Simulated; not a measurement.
C$_{4}$H$_{8}$O$_{2}$: geometry relaxation

C$_{4}$H$_{8}$O$_{2}$, SMILES C1COCCO1, computed with HF/STO-3G, RHF.

The geometry comes from this level: PBE0-D4/def2-TZVP. Figures and captions count atoms from 1; the log counts them from 0 in places.

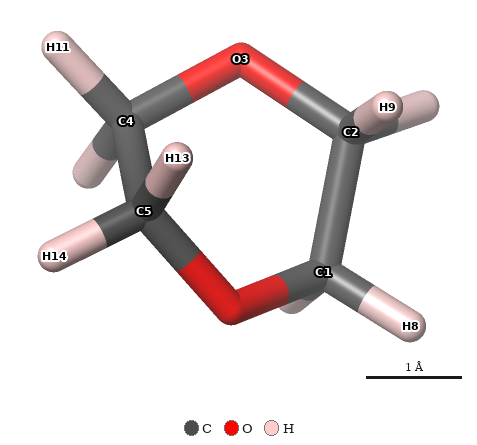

Figure 1. The structure as given in the input (stick view, seen at a tilt; atoms are numbered from 1 in the order of the input).

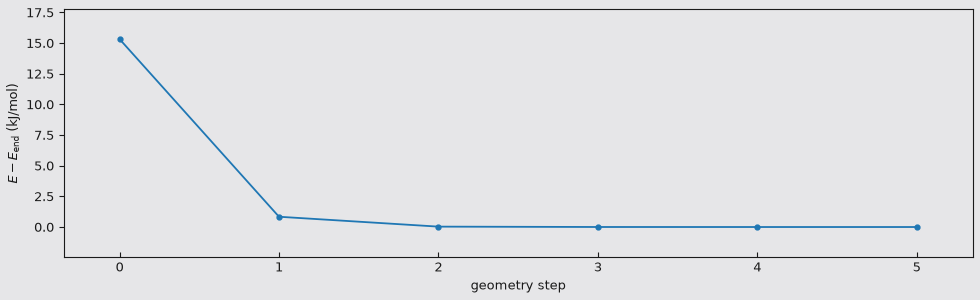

Figure 2. Progress of the relaxation, step by step (the first geometry is step 0 here and step 1 in the log).

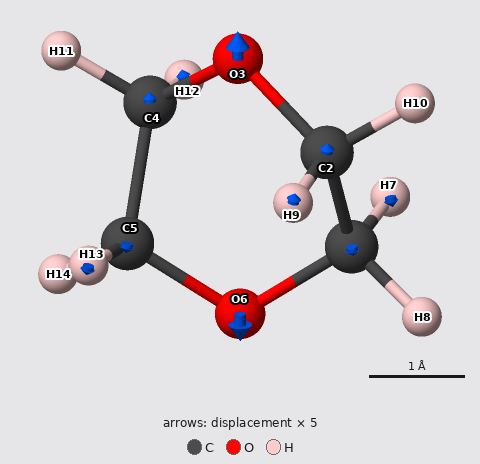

Figure 3. The starting structure with the displacements as blue arrows, magnified 5 times (ball-and-stick view, seen at a tilt). The two geometries are laid on each other by the best rigid fit. Over 5 geometry steps the energy falls by 15.3 kJ/mol. Largest force component: 1.6 eV/Å at the start, 0.00074 eV/Å at the end. The largest moves after the best rigid fit, 0.063 Å, are those of O3 and O6. Largest moves by element: O 0.063 Å, H 0.023 Å, C 0.022 Å. Distances before and after: C1–C2 1.509 → 1.550 Å, C1–O6 1.415 → 1.441 Å. Among the angles that change: C2–O3–C4 113.2° → 110.7°. (Atoms are counted from 1 in the order of the input.)

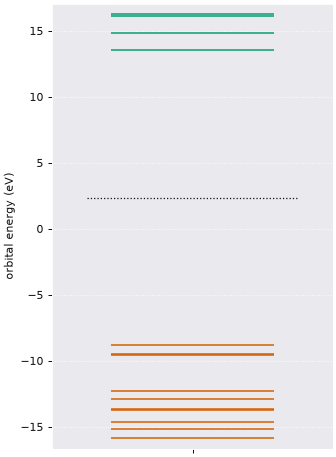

Figure 4. Orbital energies near the frontier; the dotted line parts filled from empty levels, and levels within 0.02 eV of each other stand side by side. Highest filled −8.80 eV, lowest empty 13.51 eV, 22.31 eV apart.

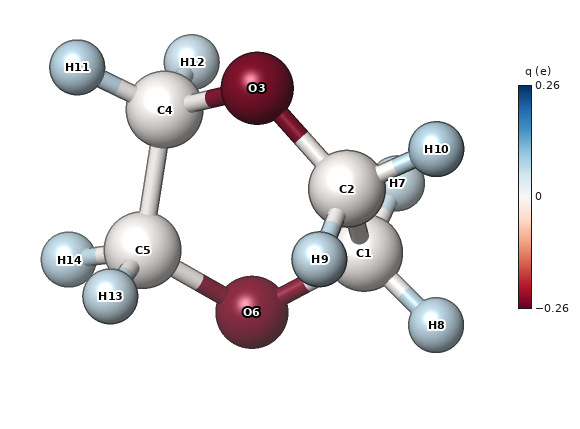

Figure 5. Mulliken charges, as the colour of each atom (ball-and-stick view, seen at a tilt; atoms are numbered from 1 in the order of the input). By element: C −0.01, O −0.25 and H +0.06 to +0.07 e.

These pictures come from the run below.

### The input
```yaml
crystal:
  periodic: [false, false, false]
  atoms:
    - {symbol: C, position_ang: [-0.755110, 0.429840, 1.042560]}
    - {symbol: C, position_ang: [0.745370, 0.276440, 1.099920]}
    - {symbol: O, position_ang: [1.198590, -0.767220, 0.258360]}
    - {symbol: C, position_ang: [0.360900, -0.984650, -0.861440]}
    - {symbol: C, position_ang: [-0.351150, 0.278370, -1.281020]}
    - {symbol: O, position_ang: [-1.198450, 0.767440, -0.258360]}
    - {symbol: H, position_ang: [-1.233510, -0.501870, 1.375790]}
    - {symbol: H, position_ang: [-1.077050, 1.229830, 1.714480]}
    - {symbol: H, position_ang: [1.223490, 1.225060, 0.817880]}
    - {symbol: H, position_ang: [1.059510, 0.033660, 2.118500]}
    - {symbol: H, position_ang: [0.993260, -1.347710, -1.675930]}
    - {symbol: H, position_ang: [-0.377950, -1.766340, -0.635500]}
    - {symbol: H, position_ang: [0.387970, 1.043080, -1.558370]}
    - {symbol: H, position_ang: [-0.975870, 0.084070, -2.156860]}
basis:
  gaussian:
    orbitals: STO-3G
relax:
  f_tol: 0.002
hamiltonian:
  xc: hf
output: {orbitals: {seedname: orbitals}}
```

Launch command:
```bash
dft run in.yaml --threads 1 --pin off --max-ram 3480MiB --events-out events.jsonl --progress --plain --runs-dir runs
```

### Output
```
The last accepted step is kept in runs//last_step.txt (removed where the run ends without a failure and the disk answers)
Functional definition: HF
  name "HF"
  exchange = exact_x
  correlation = 0
602 factors; integrals over basis functions are off by at most 1.3e-5 eV
mean field evaluation 1: about -8213.3010 eV, gradient 3.2e1 eV
mean field evaluation 2: about -8213.6771 eV, gradient 3.2e1 eV
mean field evaluation 4: about -8217.0683 eV, gradient 1.9e0 eV
mean field evaluation 8: about -8217.0831 eV, gradient 1.2e-5 eV
mean field -8217.08311241 eV, -301.9722346421 hartree, gradient 5.1e-5 eV, S^2 0.000000; 0 other end points of the search recorded, 0 dependent functions left out
the calculation of the forces begins
reference -8217.08311241 eV, -301.9722346421 hartree; 24, 24 occupied and 14, 14 virtual orbitals, 602 factors
relax step   1: F+E_penalty+E_count = -8217.08311241 eV  Δ(F+E_penalty+E_count) = +0.000e0 eV  max|allowed force component| = 1.639e0 eV/Å  Δτ_max = 0.0000 Å  (21 SCF iters, accepted)
these checks for a lower state are left out or cut short: starts, cluster_reference, orbital_swaps, neighbouring_geometries, increment
602 factors; integrals over basis functions are off by at most 1.4e-5 eV
mean field evaluation 16: about -8217.2333 eV, gradient 5.6e-6 eV
mean field -8217.23328378 eV, -301.9777533380 hartree, gradient 5.6e-6 eV, S^2 0.000000; 0 other end points of the search recorded, 0 dependent functions left out
the calculation of the forces begins
reference -8217.23328378 eV, -301.9777533380 hartree; 24, 24 occupied and 14, 14 virtual orbitals, 602 factors
relax step   2: F+E_penalty+E_count = -8217.23328378 eV  Δ(F+E_penalty+E_count) = -1.502e-1 eV  max|allowed force component| = 3.465e-1 eV/Å  Δτ_max = 0.0534 Å  (23 SCF iters, accepted)
these checks for a lower state are left out or cut short: starts, cluster_reference, orbital_swaps, neighbouring_geometries, increment
602 factors; integrals over basis functions are off by at most 1.3e-5 eV
mean field -8217.24164700 eV, -301.9780606808 hartree, gradient 5.6e-6 eV, S^2 0.000000; 0 other end points of the search recorded, 0 dependent functions left out
the calculation of the forces begins
reference -8217.24164700 eV, -301.9780606808 hartree; 24, 24 occupied and 14, 14 virtual orbitals, 602 factors
relax step   3: F+E_penalty+E_count = -8217.24164700 eV  Δ(F+E_penalty+E_count) = -8.363e-3 eV  max|allowed force component| = 5.735e-2 eV/Å  Δτ_max = 0.0114 Å  (24 SCF iters, accepted)
these checks for a lower state are left out or cut short: starts, cluster_reference, orbital_swaps, neighbouring_geometries, increment
602 factors; integrals over basis functions are off by at most 1.3e-5 eV
mean field -8217.24194993 eV, -301.9780718133 hartree, gradient 5.6e-6 eV, S^2 0.000000; 0 other end points of the search recorded, 0 dependent functions left out
the calculation of the forces begins
reference -8217.24194993 eV, -301.9780718133 hartree; 24, 24 occupied and 14, 14 virtual orbitals, 602 factors
relax step   4: F+E_penalty+E_count = -8217.24194993 eV  Δ(F+E_penalty+E_count) = -3.029e-4 eV  max|allowed force component| = 1.481e-2 eV/Å  Δτ_max = 0.0031 Å  (25 SCF iters, accepted)
these checks for a lower state are left out or cut short: starts, cluster_reference, orbital_swaps, neighbouring_geometries, increment
602 factors; integrals over basis functions are off by at most 1.3e-5 eV
mean field evaluation 32: about -8216.8717 eV, gradient 4.7e-4 eV
mean field -8217.24197112 eV, -301.9780725919 hartree, gradient 5.6e-6 eV, S^2 0.000000; 0 other end points of the search recorded, 0 dependent functions left out
the calculation of the forces begins
reference -8217.24197112 eV, -301.9780725919 hartree; 24, 24 occupied and 14, 14 virtual orbitals, 602 factors
relax step   5: F+E_penalty+E_count = -8217.24197112 eV  Δ(F+E_penalty+E_count) = -2.119e-5 eV  max|allowed force component| = 2.865e-3 eV/Å  Δτ_max = 0.0008 Å  (24 SCF iters, accepted)
these checks for a lower state are left out or cut short: starts, cluster_reference, orbital_swaps, neighbouring_geometries, increment
602 factors; integrals over basis functions are off by at most 1.3e-5 eV
mean field -8217.24197245 eV, -301.9780726410 hartree, gradient 5.6e-6 eV, S^2 0.000000; 0 other end points of the search recorded, 0 dependent functions left out
the calculation of the forces begins
reference -8217.24197245 eV, -301.9780726410 hartree; 24, 24 occupied and 14, 14 virtual orbitals, 602 factors
relax step   6: F+E_penalty+E_count = -8217.24197245 eV  Δ(F+E_penalty+E_count) = -1.335e-6 eV  max|allowed force component| = 7.432e-4 eV/Å  Δτ_max = 0.0007 Å  (24 SCF iters, accepted)
602 factors; integrals over basis functions are off by at most 1.3e-5 eV
mean field -8217.24197245 eV, -301.9780726410 hartree, gradient 5.6e-6 eV, S^2 0.000000; 1 other end points of the search recorded, 0 dependent functions left out
the calculation of the forces begins
reference -8217.24197245 eV, -301.9780726410 hartree; 24, 24 occupied and 14, 14 virtual orbitals, 602 factors
Total energy: -8217.24197245 eV, -301.9780726410 hartree
Atom 0 at    -0.774412     0.440182     1.042230 Å, force     0.000648    -0.000700    -0.000182 eV/Å
Atom 1 at     0.764636     0.268010     1.106012 Å, force    -0.000646     0.000466    -0.000639 eV/Å
Atom 2 at     1.250396    -0.800378     0.269544 Å, force     0.000642    -0.000411     0.000175 eV/Å
Atom 3 at     0.377356    -0.999020    -0.859806 Å, force    -0.000712     0.000387     0.000166 eV/Å
Atom 4 at    -0.367577     0.290835    -1.288430 Å, force     0.000743    -0.000180     0.000427 eV/Å
Atom 5 at    -1.250358     0.800432    -0.269557 Å, force    -0.000653     0.000424    -0.000093 eV/Å
Atom 6 at    -1.252392    -0.488460     1.376613 Å, force     0.000306    -0.000115     0.000309 eV/Å
Atom 7 at    -1.078153     1.235138     1.729229 Å, force     0.000105     0.000184    -0.000118 eV/Å
Atom 8 at     1.242361     1.214762     0.826560 Å, force    -0.000323     0.000277     0.000149 eV/Å
Atom 9 at     1.060551     0.038230     2.133543 Å, force    -0.000125    -0.000230     0.000014 eV/Å
Atom 10 at     0.994068    -1.353483    -1.690594 Å, force     0.000145     0.000210     0.000029 eV/Å
Atom 11 at    -0.359332    -1.779991    -0.636137 Å, force    -0.000340     0.000124    -0.000277 eV/Å
Atom 12 at     0.369364     1.053687    -1.567048 Å, force     0.000357    -0.000264    -0.000117 eV/Å
Atom 13 at    -0.976508     0.080057    -2.172151 Å, force    -0.000149    -0.000172     0.000157 eV/Å
Dipole moment:    -0.000013    -0.000018     0.000006 e Å
```

### Trajectory as extended XYZ (Å, eV, eV/Å), 6 frames, from step=1 to step=6
```
14
Properties=species:S:1:pos:R:3:forces:R:3 step=1 energy=-8217.08311
C    -0.7551    0.4298    1.0426   -1.0248  -0.0984   0.7372
C     0.7454    0.2764    1.0999    1.0187   0.5224   0.5460
O     1.1986   -0.7672    0.2584    1.6395  -1.0501   0.3530
C     0.3609   -0.9847   -0.8614    0.0853  -1.2250  -0.3046
C    -0.3512    0.2784   -1.2810   -0.0796   0.8026  -0.9771
O    -1.1985    0.7674   -0.2584   -1.6393   1.0494  -0.3536
H    -1.2335   -0.5019    1.3758    0.0668   0.0805   0.0704
H    -1.0771    1.2298    1.7145   -0.0422  -0.0160   0.0482
H     1.2235    1.2251    0.8179   -0.0678  -0.0238   0.1037
H     1.0595    0.0337    2.1185    0.0425   0.0412   0.0289
H     0.9933   -1.3477   -1.6759   -0.0120  -0.0612  -0.0234
H    -0.3780   -1.7663   -0.6355    0.0252   0.0504  -0.1133
H     0.3880    1.0431   -1.5584   -0.0247  -0.1080  -0.0609
H    -0.9759    0.0841   -2.1569    0.0122   0.0360  -0.0544
14
Properties=species:S:1:pos:R:3:forces:R:3 step=2 energy=-8217.23328
C    -0.7709    0.4431    1.0403   -0.2086  -0.1367   0.3192
C     0.7611    0.2645    1.1063    0.2059   0.3008   0.1767
O     1.2429   -0.7955    0.2679    0.2604  -0.1671   0.0553
C     0.3792   -0.9944   -0.8604   -0.1350  -0.3465  -0.1612
C    -0.3695    0.2868   -1.2862    0.1377   0.1830  -0.3342
O    -1.2427    0.7957   -0.2679   -0.2604   0.1666  -0.0559
H    -1.2502   -0.4818    1.3850   -0.0103  -0.0125  -0.0629
H    -1.0845    1.2390    1.7217    0.0863   0.0331   0.0156
H     1.2400    1.2144    0.8375    0.0109  -0.0273  -0.0579
H     1.0669    0.0306    2.1299   -0.0868  -0.0176   0.0314
H     1.0021   -1.3550   -1.6838   -0.0076   0.0779  -0.0517
H    -0.3567   -1.7798   -0.6469    0.0110   0.0131   0.0627
H     0.3668    1.0471   -1.5758   -0.0116   0.0268   0.0580
H    -0.9847    0.0853   -2.1676    0.0079  -0.0935   0.0049
14
Properties=species:S:1:pos:R:3:forces:R:3 step=3 energy=-8217.24165
C    -0.7750    0.4397    1.0429    0.0469   0.0411  -0.0107
C     0.7652    0.2688    1.1063   -0.0467  -0.0396   0.0158
O     1.2497   -0.7999    0.2694    0.0204  -0.0129   0.0046
C     0.3769   -0.9999   -0.8600    0.0221   0.0558  -0.0210
C    -0.3671    0.2914   -1.2891   -0.0223  -0.0573   0.0158
O    -1.2496    0.8001   -0.2694   -0.0204   0.0129  -0.0046
H    -1.2546   -0.4879    1.3790    0.0204   0.0074  -0.0116
H    -1.0765    1.2363    1.7293   -0.0115  -0.0075  -0.0079
H     1.2445    1.2158    0.8290   -0.0204  -0.0129  -0.0052
H     1.0589    0.0373    2.1343    0.0118   0.0014  -0.0107
H     0.9945   -1.3518   -1.6916   -0.0001  -0.0089   0.0132
H    -0.3587   -1.7828   -0.6379    0.0021   0.0247   0.0012
H     0.3688    1.0549   -1.5702   -0.0022  -0.0191   0.0157
H    -0.9769    0.0780   -2.1719   -0.0001   0.0151   0.0053
14
Properties=species:S:1:pos:R:3:forces:R:3 step=4 energy=-8217.24195
C    -0.7744    0.4409    1.0422    0.0051  -0.0131   0.0042
C     0.7647    0.2674    1.1064   -0.0051   0.0130  -0.0046
O     1.2507   -0.8006    0.2696   -0.0053   0.0034  -0.0012
C     0.3780   -0.9989   -0.8600   -0.0147  -0.0004   0.0002
C    -0.3682    0.2906   -1.2885    0.0148   0.0006   0.0001
O    -1.2507    0.8007   -0.2696    0.0052  -0.0035   0.0011
H    -1.2524   -0.4877    1.3769   -0.0045   0.0045   0.0005
H    -1.0776    1.2363    1.7290    0.0006  -0.0042  -0.0021
H     1.2424    1.2144    0.8273    0.0044  -0.0033   0.0032
H     1.0599    0.0371    2.1341   -0.0006   0.0022  -0.0042
H     0.9950   -1.3526   -1.6910   -0.0034   0.0003   0.0034
H    -0.3588   -1.7799   -0.6367    0.0055  -0.0031  -0.0010
H     0.3688    1.0533   -1.5676   -0.0055   0.0019  -0.0027
H    -0.9774    0.0790   -2.1720    0.0034   0.0017   0.0030
14
Properties=species:S:1:pos:R:3:forces:R:3 step=5 energy=-8217.24197
C    -0.7744    0.4404    1.0422    0.0019  -0.0015   0.0028
C     0.7646    0.2678    1.1061   -0.0019   0.0029   0.0013
O     1.2504   -0.8004    0.2696    0.0016  -0.0010   0.0004
C     0.3775   -0.9990   -0.8599   -0.0028   0.0002  -0.0024
C    -0.3678    0.2908   -1.2884    0.0029  -0.0015  -0.0017
O    -1.2504    0.8005   -0.2696   -0.0017   0.0009  -0.0004
H    -1.2526   -0.4881    1.3769    0.0002   0.0007  -0.0004
H    -1.0778    1.2356    1.7290    0.0000  -0.0009  -0.0002
H     1.2426    1.2146    0.8270   -0.0002  -0.0008   0.0001
H     1.0602    0.0377    2.1337    0.0001   0.0006  -0.0007
H     0.9945   -1.3530   -1.6907   -0.0007  -0.0002   0.0006
H    -0.3590   -1.7802   -0.6365    0.0006   0.0005   0.0000
H     0.3690    1.0536   -1.5675   -0.0006  -0.0005   0.0003
H    -0.9769    0.0796   -2.1719    0.0007   0.0005   0.0003
14
Properties=species:S:1:pos:R:3:forces:R:3 step=6 energy=-8217.24197
C    -0.7744    0.4402    1.0422    0.0006  -0.0007  -0.0002
C     0.7646    0.2680    1.1060   -0.0006   0.0005  -0.0006
O     1.2504   -0.8004    0.2695    0.0006  -0.0004   0.0002
C     0.3774   -0.9990   -0.8598   -0.0007   0.0004   0.0002
C    -0.3676    0.2908   -1.2884    0.0007  -0.0002   0.0004
O    -1.2504    0.8004   -0.2696   -0.0007   0.0004  -0.0001
H    -1.2524   -0.4885    1.3766    0.0003  -0.0001   0.0003
H    -1.0782    1.2351    1.7292    0.0001   0.0002  -0.0001
H     1.2424    1.2148    0.8266   -0.0003   0.0003   0.0001
H     1.0606    0.0382    2.1335   -0.0001  -0.0002   0.0000
H     0.9941   -1.3535   -1.6906    0.0001   0.0002   0.0000
H    -0.3593   -1.7800   -0.6361   -0.0003   0.0001  -0.0003
H     0.3694    1.0537   -1.5670    0.0004  -0.0003  -0.0001
H    -0.9765    0.0801   -2.1722   -0.0001  -0.0002   0.0002
```

### Summary

```csv
quantity,value
outcome,converged
total energy,−301.978073 hartree
basis functions,38
largest force,0.001 eV/Å
SCF solution under orbital rotations,stable
HOMO,−8.80 eV
LUMO,13.51 eV
dipole moment,0.00 D
hardware,"1 thread of Arm Neoverse V1, 24 GiB of memory available, shared host"
wall time,8.1 s
peak memory,0.092 GiB
```
